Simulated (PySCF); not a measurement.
**C3H9BO (BH2(OiPr)): density, localisation and related maps**

Input

```
{"job": {"kind": "nmr", "xc": "PBE0", "basis": "pcSseg-1"}, "charge": 0, "multiplicity": 1}
B      0.671143     1.673543     1.338485
H      1.334034     1.887297     2.326543
H      0.071670     2.551515     0.748091
O      0.615886     0.409589     0.903972
C     -0.136167     0.007741    -0.237364
C     -1.270836    -0.886548     0.222515
C      0.802320    -0.681300    -1.207866
H     -0.555090     0.914952    -0.711098
H     -0.873822    -1.773233     0.740138
H     -1.869762    -1.223155    -0.636620
H     -1.933871    -0.350651     0.917544
H      1.613867    -0.004497    -1.512471
H      1.252224    -1.569467    -0.738939
H      0.258984    -0.999607    -2.109709
```

Launched as:

```sh
OMP_NUM_THREADS=1 python probes_run.py task.json out
```

Geometry: PBE0-D3(BJ)/def2-SVP.

Method: PBE0/pcSseg-1, SCF density, gas phase, non-relativistic (PySCF).

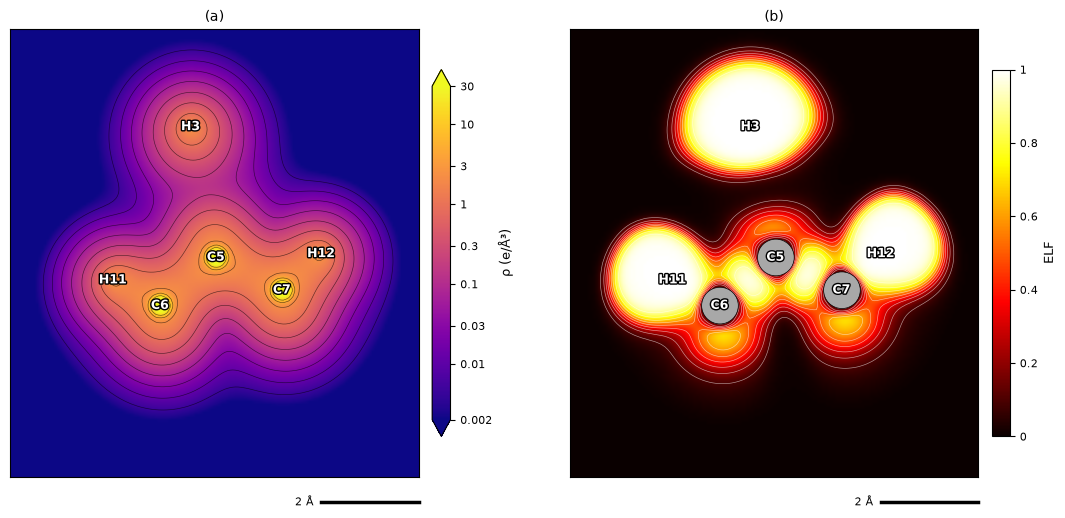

Figure 1. (a) total electron density; (b) electron localisation function on the plane of atoms C6, C5 and C7. Grey discs cover the atomic cores in the ELF map.

### What does the map show?

The section cuts through H and C sites. C–C (1.52 Å): ρ at the midpoint is about 1.7 e/Å³; the ELF peaks at about 0.95 between the atoms: a shared electron pair. C–H (1.10 Å): the density is about 1.9 e/Å³ at the midpoint; the ELF climbs to about 1 towards the hydrogen, as it does in any bond to H: a covalent bond by its length.

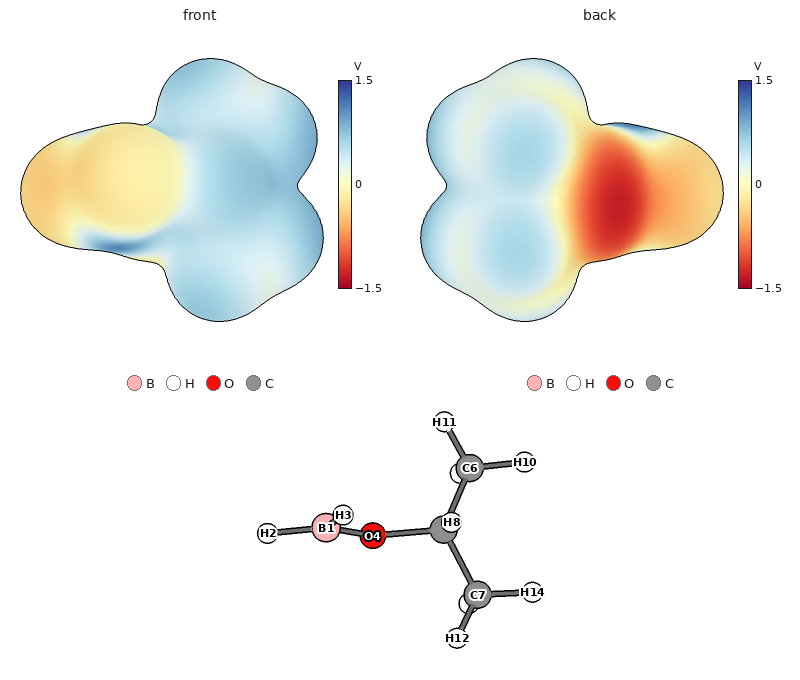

Figure 2. The molecular electrostatic potential painted on the density surface at 0.002 e/bohr³, seen from the front and from behind; the colour scale runs from red (negative) to blue (positive). The bare structure is drawn below in the same view.

### Describe the electrostatic potential map.

The most negative region (about −1.3 V) lies over O4, the most positive (about +1.0 V) over B1. O4 is a likely acceptor of a hydrogen bond.

### How polar is the molecule by this calculation?

Its dipole moment is 1.90 D.

Timing: the PBE0/pcSseg-1 NMR shielding run behind this (14 atoms in its input) took 14 s of wall time on one thread of Arm Neoverse V1, with a peak memory of 0.74 GiB. The host was shared with other jobs, which can slow a run.
